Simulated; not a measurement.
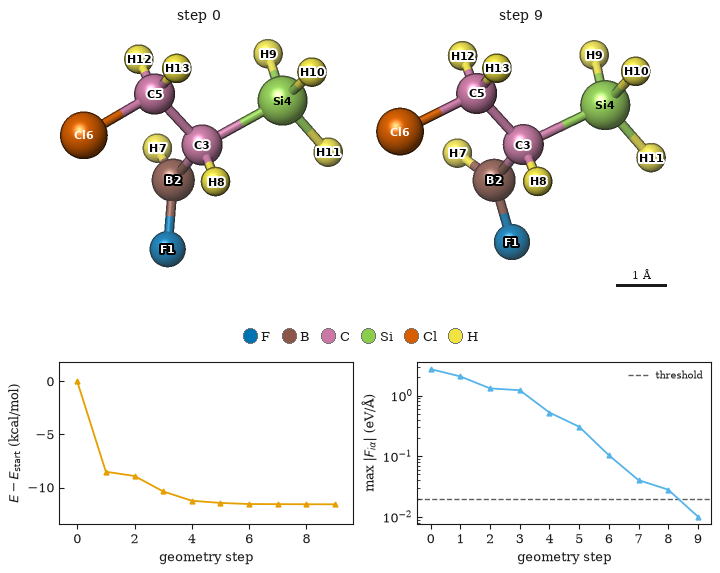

First and last geometry of a relaxation of C2H7BClFSi, with the history of the run. The picture is a ball-and-stick view, seen from a free direction.

The run was meant to prepare an end point of a later path (hydrogen shift) calculation, from a guessed geometry; whether the relaxed structure still is that end point isn't judged here.

Theory: RKS PBE/def2-SVP.

The input:
```yaml
crystal:
  periodic: [false, false, false]
  atoms:
    - { symbol: F, position_ang: [-2.3946, 0.7403, 1.2749] }
    - { symbol: B, position_ang: [-1.6189, 0.182, 0.242] }
    - { symbol: C, position_ang: [-0.0577, 0.2959, 0.3216] }
    - { symbol: Si, position_ang: [0.7549, -1.4277, 0.4605] }
    - { symbol: C, position_ang: [0.5682, 1.0151, -0.8959] }
    - { symbol: Cl, position_ang: [0.0939, 2.7608, -0.8972] }
    - { symbol: H, position_ang: [-2.0945, -0.3664, -0.6667] }
    - { symbol: H, position_ang: [0.2856, 0.8594, 1.2558] }
    - { symbol: H, position_ang: [0.3427, -2.1844, -0.7036] }
    - { symbol: H, position_ang: [2.1455, -1.3607, 0.6189] }
    - { symbol: H, position_ang: [0.1116, -2.112, 1.6667] }
    - { symbol: H, position_ang: [0.2567, 0.5523, -1.8102] }
    - { symbol: H, position_ang: [1.627, 1.0107, -0.8519] }
basis:
  gaussian: { orbitals: def2-SVP }
hamiltonian:
  xc: pbe
relax:
  f_tol: 0.02
  max_steps: 50
```

Command:
```bash
dft run input.yaml --threads 2 --pin off --max-ram 3072MiB --backend cpu --events-out ev --progress --plain --runs-dir out
```

### What do the curves and the structures tell?

It converged. F1 moves most after the best rigid fit: 0.52 Å. Largest moves by element: F 0.52 Å, H 0.50 Å, Cl 0.20 Å, Si 0.11 Å, B 0.07 Å, C 0.06 Å. Near-neighbour distances that change, for instance: Si4–H10 1.401 → 1.505 Å, F1–B2 1.407 → 1.336 Å, B2–H7 1.163 → 1.221 Å, Si4–H9 1.448 → 1.505 Å. Among the angles between lasting bonds that change: F1–B2–H7 122.4° → 116.9°, H9–Si4–H10 113.5° → 108.7°, C3–B2–H7 118.8° → 122.9°. Among other motions, groups turn about B2–C3 by about 25°. Over 9 geometry steps the energy falls by 11.6 kcal/mol. Largest force component: 2.7 eV/Å at the start, 0.01 eV/Å at the end. The run took 25 s on 2 threads of Intel(R) Xeon(R) Platinum 8488C (Sapphire Rapids) (shared host), peak memory 0.21 GiB.

| step | E − E(0), kcal/mol | largest force component, eV/Å |
| --- | --- | --- |
| 0 | 0.00 | 2.7240 |
| 1 | -8.51 | 2.0647 |
| 2 | -8.92 | 1.3100 |
| 3 | -10.37 | 1.2230 |
| 4 | -11.25 | 0.5240 |
| 5 | -11.45 | 0.3058 |
| 6 | -11.56 | 0.1036 |
| 7 | -11.57 | 0.0402 |
| 8 | -11.58 | 0.0280 |
| 9 | -11.58 | 0.0101 |
